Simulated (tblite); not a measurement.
# GFN2-xTB run of CH3BFNO (SMILES O/C=N\BF)

Aim: the vertical ionisation energy of CH3BFNO at GFN2-xTB, from 2 runs. 

Program for the calculation: tblite 0.8.0.

39 further runs of the same task are left out: 39 set aside as unsound or not needed.

**1. The molecule**

CH3BFNO has 8 atoms, charge 0, and is taken as a singlet. As SMILES, `O/C=N\BF`. The shape is that of a GFN2-xTB optimisation. This is one conformer, not always the lowest.

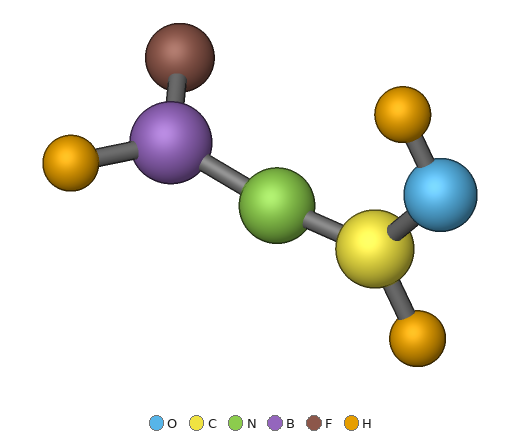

Viewed from a chosen angle; oxygen blue, carbon yellow, nitrogen green, boron purple, fluorine brown, hydrogen amber.

**2. Energy and forces at GFN2-xTB**

Contents of geom.xyz:

```xyz
8

O      0.957900     1.507520     0.874290
C      1.023930     0.255340     0.428740
N      0.094670    -0.375110    -0.096620
B     -1.052980    -0.884360    -0.620650
F     -1.288000    -0.749010    -1.927820
H      0.079050     1.884980     0.716430
H      2.013870    -0.169790     0.590820
H     -1.828440    -1.469580     0.034810
```

Contents of xtb_job.py:

```python
"""GFN2-xTB energy and gradient with ASE"""
import json
import numpy as np
from ase.io import read
from tblite.ase import TBLite
from ase.units import kJ, mol as mol_
from ase.units import Debye

system = read("geom.xyz")
start = system.get_positions()

system.calc = TBLite(method="GFN2-xTB", charge=0, accuracy=0.1, spin_polarization=1.0)
print(f"Potential energy: {system.get_potential_energy() / (kJ / mol_):.6f} kJ/mol")
print(f"Dipole: {np.linalg.norm(system.get_dipole_moment()) / Debye:.4f} D")
print("Charges:", np.round(system.get_charges(), 4))
print("Forces (eV/angstrom):")
for a, F in zip(system, system.get_forces()):
    print(f"{a.symbol:<2} {F[0]:11.6f} {F[1]:11.6f} {F[2]:11.6f}")
json.dump(dict(energy=system.get_potential_energy(), forces=system.get_forces().tolist(), dipole=system.get_dipole_moment().tolist(), charges=system.get_charges().tolist(),
               symbols=system.get_chemical_symbols(), start=start.tolist(), final=system.positions.tolist()), open("results.json", "w"))
```

Run with:

```console
$ python xtb_job.py
```

Standard output:

```text
------------------------------------------------------------
  cycle        total energy    energy error   density error
------------------------------------------------------------
      1     -16.47392915442  -1.6624987E+01   2.3555098E-01
      2     -16.66523186696  -1.9130271E-01   1.2951646E-01
      3     -16.67675063343  -1.1518766E-02   6.7817994E-02
      4     -16.68824967269  -1.1499039E-02   1.5797101E-02
      5     -16.68940379439  -1.1541217E-03   8.1851892E-03
      6     -16.68953432139  -1.3052700E-04   3.1433998E-03
      7     -16.68968901628  -1.5469489E-04   8.2454987E-04
      8     -16.68968854663   4.6965097E-07   4.1641590E-04
      9     -16.68968974472  -1.1980888E-06   1.2217031E-04
     10     -16.68968994625  -2.0153681E-07   3.2097977E-05
     11     -16.68968995637  -1.0113723E-08   7.0409700E-06
     12     -16.68968995652  -1.5603518E-10   2.4349827E-06
     13     -16.68968995654  -1.9230839E-11   7.9177614E-07
------------------------------------------------------------

 total:                                   0.006 sec
Potential energy: -43818.774952 kJ/mol
Dipole: 2.4030 D
Charges: [-0.3465  0.2189 -0.2614  0.3824 -0.2999  0.3224  0.0676 -0.0835]
Forces (eV/angstrom):
O     0.001280    0.002372   -0.001192
C     0.005422   -0.015687    0.002467
N    -0.013860    0.020572    0.006054
B     0.005512   -0.009495   -0.005487
F     0.001060   -0.000446    0.002623
H    -0.000505    0.000856    0.000020
H     0.001036    0.001609   -0.003380
H     0.000054    0.000219   -0.001105
```

Wall time 1.1 s (1 thread of Intel Xeon at 2.70GHz, shared host).

**3. The doublet cation**

Contents of xtb_job.py:

```python
import json
import numpy as np
from ase import Atoms
from ase.units import Bohr
from tblite.ase import TBLite
from ase.units import kcal, mol as mol_
from ase.units import Debye

atoms = Atoms(["O", "C", "N", "B", "F", "H", "H", "H"], positions=Bohr * np.array([
    [1.810169, 2.848800, 1.652169],
    [1.934947, 0.482523, 0.810201],
    [0.178900, -0.708855, -0.182585],
    [-1.989844, -1.671198, -1.172859],
    [-2.433967, -1.415424, -3.643052],
    [0.149383, 3.562096, 1.353856],
    [3.805663, -0.320857, 1.116488],
    [-3.455251, -2.777104, 0.065781],
]))
start = atoms.get_positions()

atoms.calc = TBLite(
    method="GFN2-xTB",
    charge=1,
    multiplicity=2,
    accuracy=0.1,
    spin_polarization=1.0,
    verbosity=0,
)
print(f"E: {atoms.get_potential_energy() / (kcal / mol_):.6f} kcal/mol")
print(f"Dipole: {np.linalg.norm(atoms.get_dipole_moment()) / Debye:.4f} D")
for a, q in zip(atoms, atoms.get_charges()):
    print(f"{a.symbol}{a.index + 1} {q:+.4f}")
print("Forces (eV/angstrom):")
for a, F in zip(atoms, atoms.get_forces()):
    print(f"{a.symbol:<2} {F[0]:11.6f} {F[1]:11.6f} {F[2]:11.6f}")
json.dump(dict(energy=atoms.get_potential_energy(), forces=atoms.get_forces().tolist(), dipole=atoms.get_dipole_moment().tolist(), charges=atoms.get_charges().tolist(),
               symbols=atoms.get_chemical_symbols(), start=start.tolist(), final=atoms.positions.tolist()), open("results.json", "w"))
```

Run with:

```console
$ python xtb_job.py
```

Standard output:

```text
E: -10131.268541 kcal/mol
Dipole: 1.5673 D
O1 -0.2179
C2 +0.2365
N3 -0.0775
B4 +0.3890
F5 -0.0925
H6 +0.3767
H7 +0.2163
H8 +0.1695
Forces (eV/angstrom):
O     0.191046   -2.085539   -0.692891
C     0.231932    2.853892    1.244754
N    -0.404475   -0.932707   -0.113192
B     0.256939    0.394417   -1.968729
F    -0.004076   -0.416552    1.226469
H    -0.158438    0.415037    0.233459
H     0.305903   -0.225998   -0.202244
H    -0.418831   -0.002550    0.272375
```

It took 0.3 s on 1 thread of Intel Xeon at 2.70GHz, shared host.

**4. Results**

At GFN2-xTB:

| quantity | value |
| --- | --- |
| singlet CH3BFNO: total energy | -16.68969 Eh |
| singlet CH3BFNO: dipole moment | 2.40 D |
| singlet CH3BFNO: largest force on an atom | 0.026 eV/Å |
| doublet cation: total energy | -16.14520 Eh |
| doublet cation: largest force on an atom | 3.122 eV/Å |
| vertical ionisation energy (to the doublet cation) | 14.816 eV |

**Reading.** Removing an electron at fixed nuclei costs 14.82 eV (1430 kJ/mol). xTB total energies overstate such differences by several eV unless an empirical shift is taken off; none is applied here. Mulliken charges (singlet CH3BFNO) run from -0.35 on O1 to +0.38 on B4. Mulliken charges (doublet cation) run from -0.22 on O1 to +0.39 on B4.
